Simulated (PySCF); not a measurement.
# C₈H₈N₂: excited-state relaxation, vibronic structure

Aim: compute the excited-state relaxation, vibronic structure of C₈H₈N₂ (`C=C[C@H](C)/C(C#N)=C/C#N`).

Computed with PySCF 2.14.0 and routines of our own; the level stands in each step. Atoms count from 0.

### Step 1. The starting structure

18 atoms, charge 0, multiplicity 1; geometry from: GFN2-xTB.

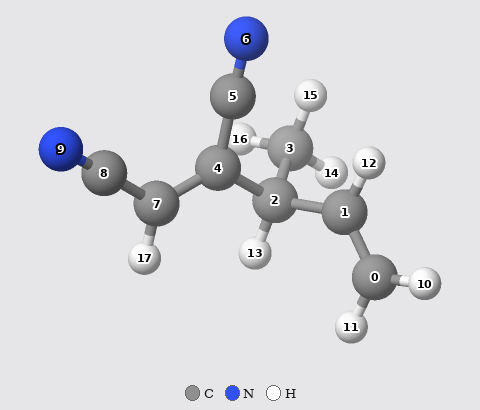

The starting geometry (carbon grey, nitrogen blue, hydrogen white).

### Step 2. Optimising the geometry at CAM-B3LYP/6-31G*

What the job is given:

```
{"job": {"xc": "CAM-B3LYP", "basis": "6-31G*", "grid": 1, "kind": "geom"}, "charge": 0, "multiplicity": 1}
C      2.316187    -1.100469     0.300770
C      1.370505    -0.184938     0.378966
C      0.490752     0.216135    -0.776036
C      0.649576     1.712666    -1.068480
C     -0.935298    -0.103697    -0.411853
C     -1.489076     0.637491     0.659305
N     -1.909100     1.252319     1.530537
C     -1.664164    -1.052109    -1.025806
C     -2.987580    -1.355689    -0.659167
N     -4.067904    -1.616589    -0.376777
H      2.930719    -1.353573     1.147259
H      2.522726    -1.631208    -0.614753
H      1.175115     0.338921     1.305283
H      0.767139    -0.361765    -1.664240
H      1.683030     1.925418    -1.332103
H      0.384481     2.304315    -0.194491
H      0.009128     2.011089    -1.896431
H     -1.254995    -1.631999    -1.843160
```

The run is started by

```
> OMP_NUM_THREADS=4 python excited_run.py task.json out
```

One launch serves the whole session: the jobs run in the order shown.

What it wrote:

```text
step   0  E = -418.84437630  max force = 0.024793
step   1  E = -418.84659199  max force = 0.002305
step   2  E = -418.84663483  max force = 0.001473
step   3  E = -418.84664291  max force = 0.001119
step   4  E = -418.84666014  max force = 0.000298
step   5  E = -418.84666243  max force = 0.000231
optimisation converged
```

It took 43 s on 4 threads of Intel Xeon Platinum 8488C, shared host; peak memory 1.2 GiB.

The steps of the relaxation:

```csv
step,energy from step 0 (eV),largest force component (eV/Å)
0,0.0000,1.2749
1,-0.0603,0.1185
2,-0.0615,0.0757
3,-0.0617,0.0575
4,-0.0621,0.0153
5,-0.0622,0.0119
```

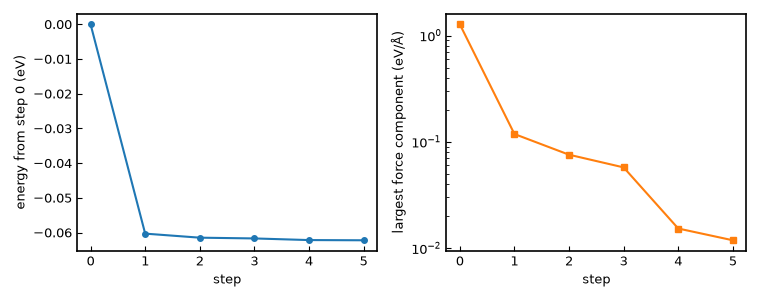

Energy and largest force along the relaxation.

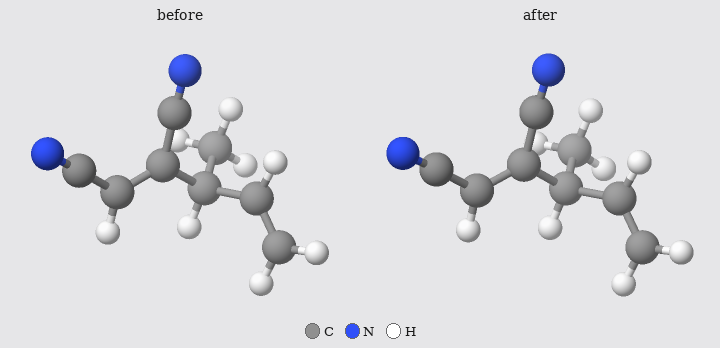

Before and after, at one scale.

Distances of close pairs at the start and the end, largest changes first:

```csv
bond,before (Å),after (Å),change (Å)
C4–C5,1.415,1.437,+0.022
C7–C8,1.406,1.428,+0.021
C2–C4,1.506,1.518,+0.012
C5–N6,1.146,1.156,+0.010
C8–N9,1.147,1.157,+0.010
C0–H11,1.078,1.087,+0.009
C0–H10,1.076,1.085,+0.009
C0–C1,1.319,1.327,+0.008
```

The end geometry stands in the next job.

```csv
at the end point,value
point group (found at 0.08 Å tolerance),C1
"rotational constants (GHz, main isotopes)","2.050, 0.809, 0.728"
dipole moment (D),6.06
```

### Step 3. Excited-state relaxation: TDDFT CAM-B3LYP/6-31G*

What the job is given:

```
{"job": {"kind": "xopt", "state": "S1", "method": "TDDFT", "freq": false, "xc": "CAM-B3LYP", "basis": "6-31G*", "grid": 1}, "charge": 0, "multiplicity": 1}
C      2.342409    -1.477578     0.177264
C      1.379101    -0.568622     0.255147
C      0.463991    -0.200629    -0.888281
C      0.628677     1.277506    -1.275495
C     -0.978796    -0.505364    -0.528509
C     -1.530692     0.219136     0.583303
N     -1.922030     0.832587     1.482104
C     -1.722738    -1.399439    -1.197905
C     -3.080543    -1.709842    -0.884493
N     -4.180744    -1.981753    -0.653306
H      2.988479    -1.694058     1.021853
H      2.527252    -2.040325    -0.734492
H      1.219711    -0.021771     1.183597
H      0.716325    -0.825583    -1.751372
H      1.664399     1.468898    -1.566923
H      0.386069     1.933355    -0.433861
H     -0.024474     1.540562    -2.112592
H     -1.288957    -1.937590    -2.034884
```

Method: TDDFT CAM-B3LYP/6-31G* excited-state geometry optimisation, gas phase.

What it wrote:

```text
final grid: 71456 points
cycle   1  E = -418.7098583552  dE =  1.607e+00  |g| = 7.111e-01  |ddm| = 4.444e+00
cycle   2  E = -418.4188831871  dE =  2.910e-01  |g| = 1.379e+00  |ddm| = 2.012e+00
cycle   3  E = -418.8450667428  dE = -4.262e-01  |g| = 7.256e-02  |ddm| = 1.307e+00
cycle   4  E = -418.8461760568  dE = -1.109e-03  |g| = 4.377e-02  |ddm| = 1.157e-01
cycle   5  E = -418.8466422430  dE = -4.662e-04  |g| = 8.940e-03  |ddm| = 5.091e-02
cycle   6  E = -418.8466545207  dE = -1.228e-05  |g| = 5.933e-03  |ddm| = 1.241e-02
cycle   7  E = -418.8466620516  dE = -7.531e-06  |g| = 1.158e-03  |ddm| = 5.700e-03
cycle   8  E = -418.8466623921  dE = -3.404e-07  |g| = 3.541e-04  |ddm| = 1.459e-03
cycle   9  E = -418.8466624280  dE = -3.595e-08  |g| = 1.289e-04  |ddm| = 5.402e-04
cycle  10  E = -418.8466624325  dE = -4.495e-09  |g| = 5.181e-05  |ddm| = 1.651e-04
cycle  11  E = -418.8466624333  dE = -8.022e-10  |g| = 1.141e-05  |ddm| = 7.554e-05
converged SCF energy = -418.8466624333

vertical S1 at the ground-state geometry: 5.4216 eV
step    E(state)/Eh    max force   excitation/eV  root
  0    -418.64951183   0.067276     5.2959      1
  1    -418.66524017   0.013786     4.5038      1
  2    -418.66718214   0.007522     4.3795      1
  3    -418.66988464   0.020749     3.8851      1
  4    -418.67276432   0.024569     3.3036      1
  5    -418.67299168   0.017814     2.5314      1
  6    -418.67744909   0.012347     2.7618      1
  7    -418.67920102   0.010386     2.7859      1
  8    -418.68561183   0.015945     1.8830      1
optimisation not converged (unstable reference)
```

It took 2.9 min on 4 threads of Intel Xeon Platinum 8488C, shared host; peak memory 1.4 GiB.

**What went wrong.** The run did not converge. Numbers from the part that failed are no properties of the molecule.

### Step 4. Excited-state relaxation: UKS CAM-B3LYP/6-31G*

Settings changed since step 3:

```diff
@@ -1,2 +1,2 @@
-{"job": {"kind": "xopt", "state": "S1", "method": "TDDFT", "freq": false, "xc": "CAM-B3LYP", "basis": "6-31G*", "grid": 1}, "charge": 0, "multiplicity": 1}
+{"job": {"kind": "xopt", "state": "T1", "method": "UKS", "freq": false, "xc": "CAM-B3LYP", "basis": "6-31G*", "grid": 1}, "charge": 0, "multiplicity": 1}
 C      2.342409    -1.477578     0.177264
```

Level: UKS CAM-B3LYP/6-31G* excited-state geometry optimisation, gas phase.

What it wrote:

```text
final grid: 71456 points
cycle   1  E = -418.7098583552  dE =  1.607e+00  |g| = 7.111e-01  |ddm| = 4.444e+00
cycle   2  E = -418.4188831871  dE =  2.910e-01  |g| = 1.379e+00  |ddm| = 2.012e+00
cycle   3  E = -418.8450667428  dE = -4.262e-01  |g| = 7.256e-02  |ddm| = 1.307e+00
cycle   4  E = -418.8461760568  dE = -1.109e-03  |g| = 4.377e-02  |ddm| = 1.157e-01
cycle   5  E = -418.8466422430  dE = -4.662e-04  |g| = 8.940e-03  |ddm| = 5.091e-02
cycle   6  E = -418.8466545207  dE = -1.228e-05  |g| = 5.933e-03  |ddm| = 1.241e-02
cycle   7  E = -418.8466620516  dE = -7.531e-06  |g| = 1.158e-03  |ddm| = 5.700e-03
cycle   8  E = -418.8466623921  dE = -3.404e-07  |g| = 3.541e-04  |ddm| = 1.459e-03
cycle   9  E = -418.8466624280  dE = -3.595e-08  |g| = 1.289e-04  |ddm| = 5.402e-04
cycle  10  E = -418.8466624325  dE = -4.495e-09  |g| = 5.181e-05  |ddm| = 1.651e-04
cycle  11  E = -418.8466624333  dE = -8.022e-10  |g| = 1.141e-05  |ddm| = 7.554e-05
converged SCF energy = -418.8466624333

vertical T1 at the ground-state geometry: 3.2516 eV
step    E(state)/Eh    max force   <S^2>
  0    -418.72920021   0.118475    2.0389
  1    -418.75343789   0.016690    2.0477
  2    -418.75454356   0.005121    2.0475
  3    -418.75470793   0.003872    2.0469
  4    -418.75499165   0.004237    2.0466
  5    -418.75532904   0.004071    2.0467
  6    -418.75776703   0.019981    2.0477
  7    -418.75941919   0.009316    2.0473
  8    -418.76319120   0.006346    2.0466
  9    -418.76702373   0.014325    2.0435
 10    -418.76838785   0.013668    2.0421
 11    -418.76961476   0.003474    2.0437
 12    -418.76987484   0.001619    2.0437
 13    -418.76994260   0.001288    2.0437
 14    -418.76997263   0.000705    2.0439
 15    -418.76999101   0.000474    2.0440
 16    -418.77000620   0.000602    2.0440
 17    -418.77002074   0.000609    2.0439
 18    -418.77003845   0.000729    2.0439
 19    -418.77004556   0.000398    2.0440
optimisation converged
vertical emission -1.3189 eV, adiabatic 2.0849 eV, Stokes shift 4.5704 eV, reorganisation 1.1667 (excited) and 3.4037 eV (ground)
```

It took 4.3 min on 4 threads of Intel Xeon Platinum 8488C, shared host; peak memory 1.4 GiB.

Key values:

```csv
quantity,value
"vertical gap at the ground-state geometry, T1",3.25 eV
"adiabatic energy, T1",2.08 eV
"vertical gap at the relaxed geometry, T1",-1.32 eV
"difference of the two gaps, T1",4.57 eV
"geometry moved (RMSD), T1",1.220 Å
```

Bonds of the start that changed most:

```csv
bond,start (Å),end (Å)
C4–C7,1.342,1.475
C4–C5,1.437,1.394
C7–C8,1.428,1.390
C5–N6,1.156,1.169
C8–N9,1.157,1.169
C2–C3,1.537,1.531
```

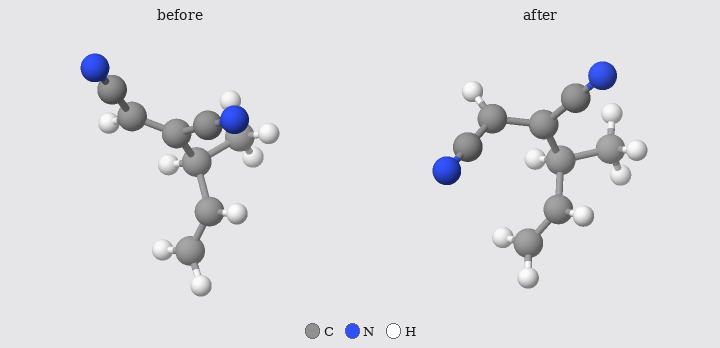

Before and after.

Mulliken spin populations:

C0 0.04; C1 0.01; C2 -0.03; C3 0.01; C4 0.78; C5 -0.24; N6 0.42; C7 0.83; C8 -0.25; N9 0.43; H10 0.00; H11 0.00; H12 0.00; H13 0.02; H14 0.00; H15 0.00; H16 0.00; H17 -0.01

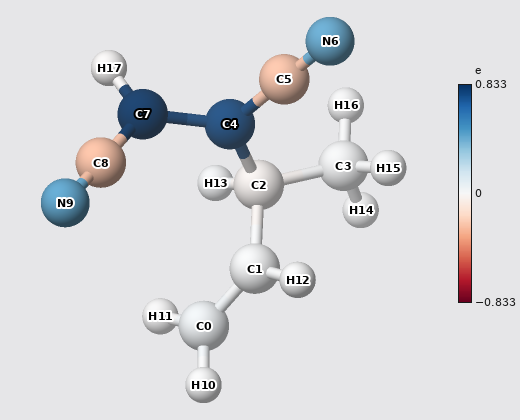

Mulliken spin populations, as colours on the atoms.

### Step 5. Vibronic structure: TDDFT CAM-B3LYP/6-31G*

Settings changed since step 4:

```diff
@@ -1,2 +1,2 @@
-{"job": {"kind": "xopt", "state": "T1", "method": "UKS", "freq": false, "xc": "CAM-B3LYP", "basis": "6-31G*", "grid": 1}, "charge": 0, "multiplicity": 1}
+{"job": {"kind": "vib", "tda": false, "freq": false, "xc": "CAM-B3LYP", "basis": "6-31G*", "grid": 1}, "charge": 0, "multiplicity": 1}
 C      2.342409    -1.477578     0.177264
```

With the program's defaults for keys left out, this is: TDDFT CAM-B3LYP/6-31G* vertical-gradient vibronic structure (displaced harmonic oscillators, Condon), gas phase.

What it wrote:

```text
final grid: 71456 points
cycle   1  E = -418.7098583552  dE =  1.607e+00  |g| = 7.111e-01  |ddm| = 4.444e+00
cycle   2  E = -418.4188831871  dE =  2.910e-01  |g| = 1.379e+00  |ddm| = 2.012e+00
cycle   3  E = -418.8450667428  dE = -4.262e-01  |g| = 7.256e-02  |ddm| = 1.307e+00
cycle   4  E = -418.8461760568  dE = -1.109e-03  |g| = 4.377e-02  |ddm| = 1.157e-01
cycle   5  E = -418.8466422430  dE = -4.662e-04  |g| = 8.940e-03  |ddm| = 5.091e-02
cycle   6  E = -418.8466545207  dE = -1.228e-05  |g| = 5.933e-03  |ddm| = 1.241e-02
cycle   7  E = -418.8466620516  dE = -7.531e-06  |g| = 1.158e-03  |ddm| = 5.700e-03
cycle   8  E = -418.8466623921  dE = -3.404e-07  |g| = 3.541e-04  |ddm| = 1.459e-03
cycle   9  E = -418.8466624280  dE = -3.595e-08  |g| = 1.289e-04  |ddm| = 5.402e-04
cycle  10  E = -418.8466624325  dE = -4.495e-09  |g| = 5.181e-05  |ddm| = 1.651e-04
cycle  11  E = -418.8466624333  dE = -8.022e-10  |g| = 1.141e-05  |ddm| = 7.554e-05
converged SCF energy = -418.8466624333

Singlet excitations (eV, f): 5.422 (0.1244)  5.629 (0.3177)  6.048 (0.0006)  6.142 (0.0018)  6.901 (0.0001)  7.084 (0.0484)

State S1  5.4217 eV  f = 0.12440  H->L 0.91
  relaxed dipole 14.320 D, largest gradient of the excitation energy 0.0823 Eh/bohr
  mode    cm-1        S   lambda/meV  Raman
   37   1619.6    0.8372     168.1   1.000
   38   1713.5    0.5892     125.2   0.788
   39   2362.2    0.1890      55.4   0.480
    3     96.8    2.9989      36.0   0.013
   24   1027.4    0.1516      19.3   0.073
   30   1275.3    0.1217      19.2   0.090
    6    184.1    0.7585      17.3   0.012
   16    647.8    0.1675      13.5   0.032
   23   1016.1    0.0993      12.5   0.047
   11    364.8    0.2706      12.2   0.016
    5    143.3    0.6810      12.1   0.006
   14    493.0    0.1642      10.0   0.018
  reorganisation energy 0.5797 eV, total S 9.123, 0-0 4.8420 eV
  absorption maximum 5.352 eV, width 0.728 eV

State S2  5.6293 eV  f = 0.31765  H-1->L 0.90
  relaxed dipole 6.953 D, largest gradient of the excitation energy 0.0931 Eh/bohr
  mode    cm-1        S   lambda/meV  Raman
   37   1619.6    1.4685     294.9   1.000
   39   2362.2    0.4279     125.3   0.620
    4    107.2    1.2936      17.2   0.004
   23   1016.1    0.0851      10.7   0.023
    6    184.1    0.4506      10.3   0.004
   14    493.0    0.1589       9.7   0.010
   17    700.6    0.1047       9.1   0.013
    5    143.3    0.3301       5.9   0.002
   29   1241.8    0.0353       5.4   0.014
    9    288.3    0.1504       5.4   0.003
   15    611.3    0.0625       4.7   0.006
   38   1713.5    0.0216       4.6   0.016
  reorganisation energy 0.5309 eV, total S 5.591, 0-0 5.0984 eV
  absorption maximum 5.556 eV, width 0.804 eV

State S6  7.0836 eV  f = 0.04840  H-5->L 0.46, H-4->L 0.33
  relaxed dipole 4.926 D, largest gradient of the excitation energy 0.1132 Eh/bohr
  mode    cm-1        S   lambda/meV  Raman
   39   2362.2    0.7724     226.2   1.000
   37   1619.6    0.3254      65.3   0.198
   40   2370.1    0.1237      36.4   0.161
    9    288.3    0.1634       5.8   0.003
   12    452.6    0.0719       4.0   0.003
    3     96.8    0.2850       3.4   0.001
   18    785.2    0.0294       2.9   0.004
   17    700.6    0.0165       1.4   0.002
   28   1168.6    0.0081       1.2   0.003
    2     53.8    0.1432       1.0   0.000
    7    211.0    0.0351       0.9   0.000
   14    493.0    0.0111       0.7   0.001
  reorganisation energy 0.3542 eV, total S 2.044, 0-0 6.7294 eV
  absorption maximum 6.737 eV, width 0.360 eV

State T1  3.2186 eV  f = 0.00000  H-1->L 0.59, H->L 0.34
  relaxed dipole 5.877 D, largest gradient of the excitation energy 0.1154 Eh/bohr
  mode    cm-1        S   lambda/meV  Raman
   37   1619.6    2.9792     598.2   1.000
   39   2362.2    0.2682      78.5   0.191
   29   1241.8    0.0689      10.6   0.014
   30   1275.3    0.0579       9.2   0.012
   13    487.2    0.1204       7.3   0.004
    3     96.8    0.4545       5.5   0.001
    5    143.3    0.2898       5.1   0.001
   16    647.8    0.0461       3.7   0.002
   26   1096.4    0.0267       3.6   0.004
   23   1016.1    0.0251       3.2   0.003
   24   1027.4    0.0239       3.0   0.003
    6    184.1    0.1145       2.6   0.000
  reorganisation energy 0.7509 eV, total S 5.000, 0-0 2.4677 eV
  absorption maximum 3.088 eV, width 0.844 eV
```

Wall time 44 s (4 threads of Intel Xeon Platinum 8488C, shared host); peak memory 1.4 GiB.

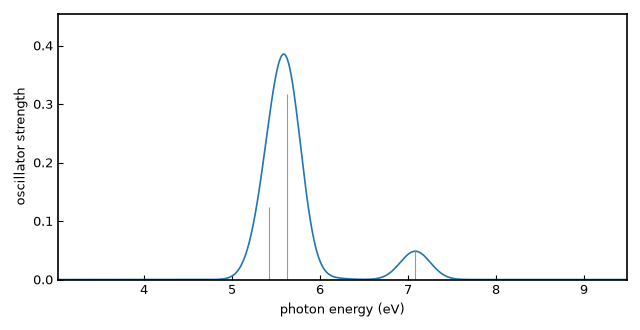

Absorption lines of the singlets. Lines are broadened to a width of 0.40 eV (Gaussian).

Orbitals, density, ELF and potential are computed afterwards from the orbital file.

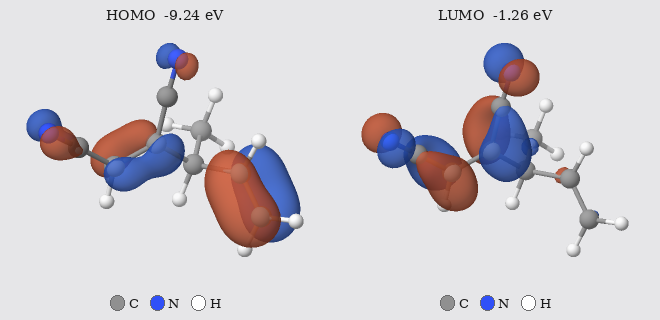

Frontier orbitals at CAM-B3LYP/6-31G*; each surface holds 70 % of the orbital's density, blue and red mark the sign.

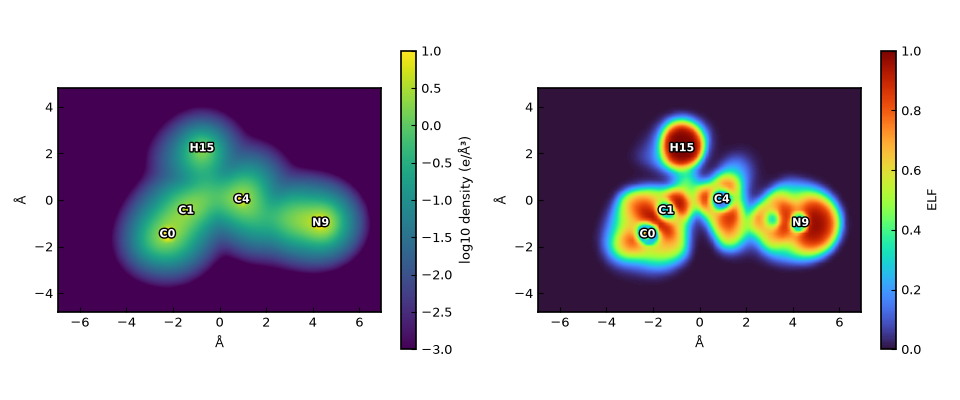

Density (left) and ELF (right) in a plane through or near 5 of the atoms.

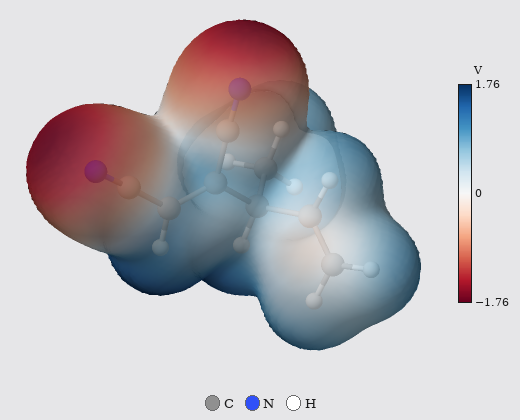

The potential that a unit positive charge feels on the 0.002 e/bohr³ surface, from -1.63 V near N9 to 1.76 V near H17.

### Step 6. Results

```
                                                                                        quantity                               value
                                                                                     point group                                  C1
                                                            rotational constants (main isotopes)                2.05, 0.81, 0.73 GHz
                    vertical gap at the ground-state geometry, T1 (step 4, UKS CAM-B3LYP/6-31G*)                             3.25 eV
                                             adiabatic energy, T1 (step 4, UKS CAM-B3LYP/6-31G*)                             2.08 eV
                         vertical gap at the relaxed geometry, T1 (step 4, UKS CAM-B3LYP/6-31G*)                            -1.32 eV
                                   difference of the two gaps, T1 (step 4, UKS CAM-B3LYP/6-31G*)                             4.57 eV
S1: vertical, reorganisation, 0-0, total S (step 5, TDDFT CAM-B3LYP/6-31G*, modes from GFN2-xTB)            5.42, 0.58, 4.84 eV; 9.1
S2: vertical, reorganisation, 0-0, total S (step 5, TDDFT CAM-B3LYP/6-31G*, modes from GFN2-xTB)            5.63, 0.53, 5.10 eV; 5.6
S6: vertical, reorganisation, 0-0, total S (step 5, TDDFT CAM-B3LYP/6-31G*, modes from GFN2-xTB)            7.08, 0.35, 6.73 eV; 2.0
                                                           surface potential, least and greatest                  -1.63 V and 1.76 V
                                                                                            runs  1 failed, 0 ended on unsound input
```

Over 5 steps the energy fell by 0.062 eV; of the close pairs, C4–C5 changed most, 1.415 to 1.437 Å. In step 4 the harmonic model is doubtful. Where no frequencies were run, the relaxed excited state may be a saddle. In step 4 the gap at the relaxed geometry is under 0.8 eV (below zero), where a single closed-shell reference fails, so that gap and differences built on it are unreliable. In step 4 (excited-state relaxation), among the bonds C4–C7 changes most, from 1.342 to 1.475 Å. The atoms move far more than that, so angles or torsions carry the main change. The vibronic model keeps the ground-state modes (from xTB) and shifts them along the gradient alone, so it can miss much of the relaxation that a full optimisation finds. At CAM-B3LYP/6-31G*, counted by nearest atom on the grid, the HOMO lies on C0, C1 about 28 % each; C4, C7 about 9 % each, the LUMO on C4, C7 about 24 % each; N6, N9 about 13 % each.
